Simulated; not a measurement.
# Atomic motion in the optical modes of NaLuS₂

NaLuS₂, tetragonal, space group P4̄m2 (No. 115). The arrows show how the atoms move in one of the vibrations at the zone centre; half a period later all arrows turn round. Modes computed with PBEsol by linear response (a plane-wave cutoff of 420 eV and 6 × 6 × 4 k-points).

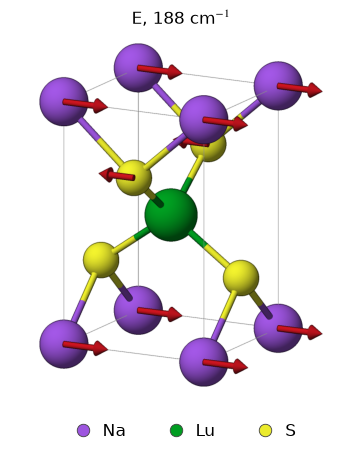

The E mode at 188 cm⁻¹ is twofold, so the motion can also point elsewhere; in it only Na and S atoms move. The electric field that a polar vibration sets up near the zone centre splits off a longitudinal mode at a higher frequency, which isn't drawn here.

This is a hypothetical crystal: its structure was drawn up for calculations, not measured.

Run time: 88 s on 4 threads of Arm Neoverse V1, shared host (DFPT phonons, PBEsol, NaLuS2, 4 atoms, k-mesh 6×6×4, cutoff 420 eV).
